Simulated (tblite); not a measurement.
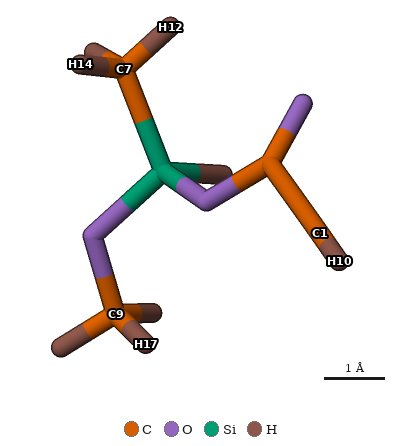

Fig. 1: The structure as given in the input (stick view, seen at a tilt; atoms are numbered from 1 in the order of the input). Bond lengths as drawn: C–C 1.22 to 1.42 Å, C–H 1.06 to 1.11 Å, C–O 1.24 to 1.43 Å, C–Si 1.86 Å, H–Si 1.48 Å and O–Si 1.66 Å.

**C₅H₈O₃Si: geometry relaxation (part 1 of 2)**

The run: geometry relaxation of C₅H₈O₃Si. Method and program: GFN2-xTB geometry optimisation, gas phase (tblite 0.8.0).

It belongs to a series of runs on one base structure; here: H on Si replaced by OCH3.

The program's output:
```
step      E/eV     max force
  0    -781.56997    2.623
  1    -781.57252    5.434
  2    -781.70013    1.960
  3    -781.70976    2.008
  4    -781.74594    0.358
  5    -781.75552    0.244
  6    -781.76883    0.527
  7    -781.77947    0.425
  8    -781.78751    0.197
  9    -781.79348    0.190
 10    -781.79797    0.248
 11    -781.80158    0.182
 12    -781.80446    0.140
 13    -781.80711    0.137
 14    -781.81025    0.247
 15    -781.81423    0.270
 16    -781.81867    0.184
 17    -781.82278    0.204
 18    -781.82627    0.165
 19    -781.82955    0.160
 20    -781.83287    0.134
 21    -781.83631    0.135
 22    -781.83994    0.156
 23    -781.84371    0.169
 24    -781.84717    0.153
 25    -781.84989    0.116
 26    -781.85216    0.114
 27    -781.85416    0.105
 28    -781.85545    0.074
 29    -781.85600    0.050
 30    -781.85623    0.041
 31    -781.85642    0.041
 32    -781.85661    0.043
 33    -781.85676    0.032
 34    -781.85686    0.024
 35    -781.85696    0.030
 36    -781.85713    0.046
 37    -781.85741    0.059
 38    -781.85774    0.058
 39    -781.85801    0.038
 40    -781.85818    0.031
 41    -781.85831    0.030
 42    -781.85851    0.039
 43    -781.85870    0.033
 44    -781.85883    0.026
 45    -781.85893    0.028
 46    -781.85905    0.038
 47    -781.85918    0.040
 48    -781.85929    0.025
 49    -781.85936    0.022
 50    -781.85942    0.022
 51    -781.85949    0.023
 52    -781.85960    0.027
 53    -781.85972    0.029
 54    -781.85985    0.028
 55    -781.85998    0.026
 56    -781.86013    0.026
 57    -781.86028    0.030
 58    -781.86041    0.024
 59    -781.86048    0.020
 60    -781.86051    0.014
 61    -781.86055    0.013
 62    -781.86059    0.019
 63    -781.86064    0.027
 64    -781.86069    0.024
 65    -781.86072    0.015
 66    -781.86075    0.013
 67    -781.86078    0.019
 68    -781.86081    0.023
 69    -781.86085    0.022
 70    -781.86090    0.020
 71    -781.86095    0.021
 72    -781.86099    0.016
 73    -781.86101    0.013
 74    -781.86103    0.013
 75    -781.86105    0.017
 76    -781.86107    0.015
 77    -781.86109    0.012
 78    -781.86112    0.013
 79    -781.86115    0.016
 80    -781.86119    0.020
 81    -781.86123    0.018
 82    -781.86126    0.014
 83    -781.86129    0.016
 84    -781.86133    0.026
 85    -781.86141    0.040
 86    -781.86152    0.043
 87    -781.86163    0.031
 88    -781.86174    0.028
 89    -781.86186    0.026
 90    -781.86196    0.030
 91    -781.86203    0.026
 92    -781.86206    0.013
 93    -781.86208    0.011
 94    -781.86209    0.012
 95    -781.86211    0.014
 96    -781.86212    0.013
 97    -781.86214    0.008
```

Trajectory as extended XYZ (Å, eV, eV/Å), 13 of the 98 frames kept, from step=0 to step=97:
```
17
Properties=species:S:1:pos:R:3:forces:R:3 step=0 energy=-781.56997
C     3.7170   -1.7495    0.7803   -1.2050   0.9580  -0.6430
C     2.8498   -1.0423    0.2963    1.4970  -1.3930   1.0770
C     1.8392   -0.2086   -0.2622   -0.2910   1.2350  -1.3800
O     2.0676    0.5038   -1.2453   -0.9730  -1.2960   2.0620
O     0.6605   -0.3159    0.4096    1.0980   0.2510  -0.8670
Si   -0.7017    0.5272   -0.0356   -1.1230  -0.5850  -0.2250
C    -0.4615    2.3696    0.0090   -0.2010   0.7080   0.4990
O    -1.9524    0.0590    0.9578    0.8910  -0.4900  -0.7910
C    -2.4302   -1.2809    0.8474   -0.5600   0.4150   0.5840
H     4.4641   -2.3662    1.2039   -0.1550   0.1620  -0.1350
H    -1.0703    0.1198   -1.4108    0.1780  -0.0630   0.2130
H     0.3152    2.6829   -0.6816   -0.0630  -0.0720   0.0280
H    -1.3908    2.8863   -0.2524    0.3340  -0.1070   0.0700
H    -0.1720    2.6999    1.0119   -0.0530   0.0490  -0.2230
H    -2.8278   -1.4727   -0.1558    0.2320   0.0210   0.1500
H    -3.2604   -1.4014    1.5697    0.3560   0.1760  -0.2600
H    -1.6533   -1.9989    1.1075    0.0380   0.0320  -0.1590
17
Properties=species:S:1:pos:R:3:forces:R:3 step=8 energy=-781.78751
C     3.7099   -1.7499    0.7844   -0.0690   0.0440  -0.0130
C     2.8398   -1.0576    0.3313    0.0010   0.0600  -0.0440
C     1.8289   -0.2062   -0.2603   -0.0780  -0.0320   0.0550
O     2.0157    0.5008   -1.2132    0.1770   0.0210  -0.0750
O     0.6633   -0.3017    0.3614    0.0130  -0.1530   0.1060
Si   -0.7156    0.5229   -0.0960   -0.0600  -0.0440  -0.0210
C    -0.4781    2.3818    0.0430   -0.0030   0.0500  -0.0400
O    -1.8731    0.0120    0.9136   -0.0620   0.0870   0.0530
C    -2.4327   -1.2767    0.8672    0.0810   0.0150  -0.0290
H     4.4626   -2.3595    1.1943   -0.0260   0.0160  -0.0140
H    -1.0474    0.0857   -1.4461    0.0660  -0.0220  -0.1670
H     0.2967    2.6633   -0.6617    0.0640   0.0630   0.0130
H    -1.3799    2.9091   -0.2413   -0.0500   0.0510   0.0630
H    -0.1731    2.7247    1.0269   -0.0480  -0.0750   0.0220
H    -2.8105   -1.4784   -0.1354   -0.1050  -0.0430  -0.0160
H    -3.2504   -1.3468    1.5866    0.1240   0.1190  -0.0070
H    -1.6632   -2.0115    1.0950   -0.0260  -0.1580   0.1140
17
Properties=species:S:1:pos:R:3:forces:R:3 step=16 energy=-781.81867
C     3.6930   -1.7423    0.7913    0.0260  -0.0100   0.0000
C     2.8296   -1.0444    0.3388   -0.0140  -0.0270   0.0110
C     1.8207   -0.2083   -0.2602   -0.0060   0.0320  -0.0250
O     2.0341    0.5077   -1.2015    0.0690   0.1150  -0.1240
O     0.6440   -0.3258    0.3270    0.0870  -0.0780   0.0990
Si   -0.7114    0.5184   -0.1584   -0.0100  -0.0180  -0.0350
C    -0.4879    2.3776    0.0341    0.0160   0.0740   0.0620
O    -1.8487    0.0026    0.8651   -0.0330   0.0510   0.0210
C    -2.4216   -1.2779    0.8794   -0.0490   0.0360   0.0320
H     4.4506   -2.3500    1.1863    0.0640  -0.0560   0.0570
H    -0.9780    0.0780   -1.5186   -0.0360  -0.0040  -0.1800
H     0.3037    2.7110   -0.6301   -0.0200  -0.0080   0.0020
H    -1.3857    2.9334   -0.2081   -0.0450  -0.0510  -0.0600
H    -0.2055    2.6560    1.0439    0.0360  -0.0400   0.0960
H    -2.8397   -1.5047   -0.1014   -0.0720  -0.0710  -0.0030
H    -3.2120   -1.2715    1.6258   -0.0870  -0.0130   0.0450
H    -1.6921   -2.0478    1.1364    0.0760   0.0680   0.0010
17
Properties=species:S:1:pos:R:3:forces:R:3 step=24 energy=-781.84717
C     3.7002   -1.7431    0.7983    0.0000   0.0030  -0.0040
C     2.8510   -1.0419    0.3233   -0.0610  -0.0090   0.0480
C     1.8496   -0.1966   -0.2804   -0.0500   0.0260  -0.0420
O     2.0821    0.5471   -1.1959    0.0710   0.0940  -0.0970
O     0.6557   -0.3389    0.2691    0.0100  -0.1020   0.0060
Si   -0.7022    0.4948   -0.2533    0.0270   0.0570   0.0440
C    -0.4984    2.3471    0.0536    0.0090   0.0500  -0.0020
O    -1.8673    0.0157    0.7612   -0.0450  -0.0250  -0.1080
C    -2.4434   -1.2554    0.9087   -0.0130   0.0040  -0.0150
H     4.4441   -2.3556    1.2129    0.0500  -0.0380   0.0320
H    -0.9134    0.1002   -1.6478   -0.0210   0.0050   0.0880
H     0.2937    2.7586   -0.5647    0.0280  -0.1030  -0.0040
H    -1.4018    2.8983   -0.1817   -0.0430  -0.0370   0.0520
H    -0.2392    2.5479    1.0913   -0.0520  -0.0060  -0.0190
H    -2.9202   -1.5725   -0.0204    0.0280   0.0080  -0.0490
H    -3.2052   -1.1994    1.6856    0.0320   0.0760   0.0620
H    -1.6921   -1.9943    1.1899    0.0290  -0.0030   0.0080
17
Properties=species:S:1:pos:R:3:forces:R:3 step=32 energy=-781.85661
C     3.7018   -1.7422    0.8008   -0.0040  -0.0010   0.0080
C     2.8543   -1.0419    0.3206   -0.0070  -0.0010  -0.0060
C     1.8644   -0.1917   -0.2982   -0.0270   0.0100  -0.0070
O     2.1137    0.5730   -1.1922    0.0240   0.0250  -0.0070
O     0.6609   -0.3600    0.2255   -0.0170  -0.0390   0.0000
Si   -0.6930    0.4886   -0.2824   -0.0130   0.0170  -0.0020
C    -0.5059    2.3323    0.0683    0.0070   0.0060  -0.0030
O    -1.8897    0.0201    0.6931    0.0090  -0.0060   0.0020
C    -2.4504   -1.2441    0.9140    0.0060   0.0060   0.0050
H     4.4392   -2.3563    1.2276    0.0160  -0.0120   0.0140
H    -0.8966    0.1104   -1.6787   -0.0100   0.0030   0.0020
H     0.2936    2.7472   -0.5369   -0.0070   0.0040   0.0120
H    -1.4169    2.8743   -0.1603    0.0160  -0.0060  -0.0020
H    -0.2640    2.5141    1.1133   -0.0070  -0.0020  -0.0200
H    -2.9484   -1.6041    0.0113    0.0040   0.0040   0.0020
H    -3.1836   -1.1425    1.7145   -0.0030  -0.0080   0.0040
H    -1.6866   -1.9652    1.2094    0.0110   0.0000  -0.0020
17
Properties=species:S:1:pos:R:3:forces:R:3 step=40 energy=-781.85818
C     3.6946   -1.7429    0.8096    0.0020  -0.0010  -0.0140
C     2.8490   -1.0497    0.3155   -0.0120  -0.0030   0.0000
C     1.8615   -0.1957   -0.3040   -0.0080   0.0060   0.0040
O     2.1230    0.5972   -1.1697    0.0110   0.0130   0.0010
O     0.6491   -0.3908    0.1892   -0.0060   0.0140   0.0180
Si   -0.6971    0.4878   -0.2906    0.0010   0.0100  -0.0070
C    -0.5027    2.3307    0.0666    0.0000  -0.0030   0.0020
O    -1.8873    0.0229    0.6951    0.0150   0.0160  -0.0040
C    -2.4428   -1.2429    0.9197    0.0050   0.0090  -0.0070
H     4.4360   -2.3524    1.2376   -0.0060  -0.0010   0.0130
H    -0.9158    0.1173   -1.6870   -0.0180   0.0130  -0.0030
H     0.3010    2.7514   -0.5284   -0.0050  -0.0190  -0.0090
H    -1.4130    2.8719   -0.1673    0.0140  -0.0020  -0.0100
H    -0.2710    2.5134    1.1132   -0.0030  -0.0200   0.0040
H    -2.9447   -1.6029    0.0197    0.0070  -0.0130  -0.0150
H    -3.1751   -1.1440    1.7214    0.0210  -0.0110   0.0200
H    -1.6718   -1.9592    1.2089   -0.0170  -0.0060   0.0070
17
Properties=species:S:1:pos:R:3:forces:R:3 step=48 energy=-781.85929
C     3.6885   -1.7443    0.8087   -0.0110   0.0020   0.0090
C     2.8390   -1.0577    0.3118    0.0010   0.0110   0.0090
C     1.8585   -0.1925   -0.3041    0.0060  -0.0080  -0.0050
O     2.1327    0.6192   -1.1483   -0.0060   0.0010   0.0060
O     0.6401   -0.3986    0.1697    0.0050   0.0170  -0.0160
Si   -0.7037    0.4880   -0.3008    0.0140   0.0030  -0.0020
C    -0.4998    2.3269    0.0633   -0.0050  -0.0010  -0.0050
O    -1.8829    0.0235    0.6974    0.0030   0.0140   0.0010
C    -2.4341   -1.2433    0.9239    0.0030   0.0000  -0.0020
H     4.4259   -2.3492    1.2507   -0.0110  -0.0020  -0.0120
H    -0.9413    0.1310   -1.6980    0.0010  -0.0030   0.0090
H     0.3102    2.7435   -0.5257    0.0080  -0.0110   0.0060
H    -1.4043    2.8737   -0.1777    0.0020   0.0120   0.0000
H    -0.2769    2.5009    1.1132    0.0030   0.0020  -0.0060
H    -2.9372   -1.6029    0.0245   -0.0170  -0.0180   0.0010
H    -3.1595   -1.1469    1.7319   -0.0050  -0.0110   0.0040
H    -1.6620   -1.9595    1.2092    0.0080  -0.0070   0.0020
17
Properties=species:S:1:pos:R:3:forces:R:3 step=57 energy=-781.86028
C     3.6690   -1.7453    0.8179    0.0010   0.0020  -0.0110
C     2.8308   -1.0484    0.3163    0.0030   0.0100   0.0050
C     1.8592   -0.1767   -0.3050    0.0010  -0.0110  -0.0140
O     2.1461    0.6451   -1.1351   -0.0160  -0.0060   0.0190
O     0.6340   -0.3942    0.1460    0.0050   0.0140  -0.0100
Si   -0.7154    0.4900   -0.3109    0.0130  -0.0010   0.0000
C    -0.4960    2.3261    0.0580    0.0050  -0.0080   0.0020
O    -1.8844    0.0180    0.6956   -0.0130   0.0220  -0.0070
C    -2.4262   -1.2514    0.9293    0.0030  -0.0070   0.0060
H     4.4034   -2.3584    1.2536   -0.0170  -0.0010   0.0040
H    -0.9639    0.1371   -1.7072    0.0030  -0.0030   0.0060
H     0.3309    2.7249   -0.5202   -0.0070   0.0100   0.0040
H    -1.3862    2.8932   -0.1906    0.0160  -0.0100  -0.0050
H    -0.2797    2.4917    1.1107   -0.0020   0.0110  -0.0020
H    -2.9404   -1.6175    0.0390   -0.0030  -0.0050  -0.0190
H    -3.1421   -1.1607    1.7459   -0.0080   0.0060   0.0200
H    -1.6461   -1.9614    1.2063    0.0180  -0.0240   0.0010
```

The GFN2-xTB geometry optimisation behind this (17 atoms in its input) needed 1.2 s (wall time) on one thread of Arm Neoverse N1, with a peak memory of 0.18 GiB. The host was shared with other jobs, which can slow a run.
